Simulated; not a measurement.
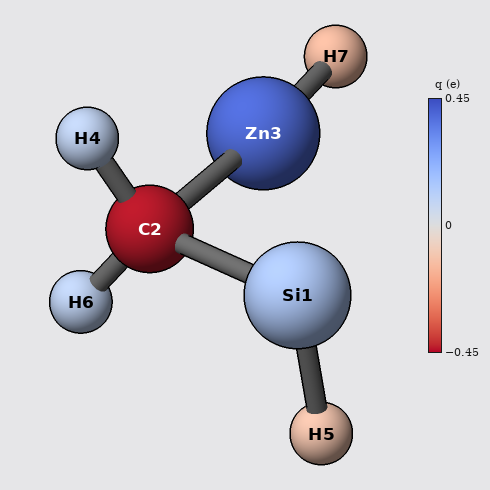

Atoms are coloured by their Mulliken charges. The computed structure is the end point of a PBE-D4/def2-SVP optimisation. No frequency run is at hand to confirm it as a minimum. Properties computed with RKS PBE-D4/def2-SVP.

Give the Mulliken charges atom by atom.

| atom | value (e) |
| --- | --- |
| Si1 | 0.13 |
| C2 | −0.43 |
| Zn3 | 0.38 |
| H4 | 0.08 |
| H5 | −0.11 |
| H6 | 0.09 |
| H7 | −0.13 |

Mulliken values depend strongly on the basis set and can even reverse the polarity of a bond.

The run behind this (7 atoms in its input) took 20 s of wall time on 2 threads of Intel Xeon Platinum 8488C. The host was shared, so the time is rough. The program was a development build.
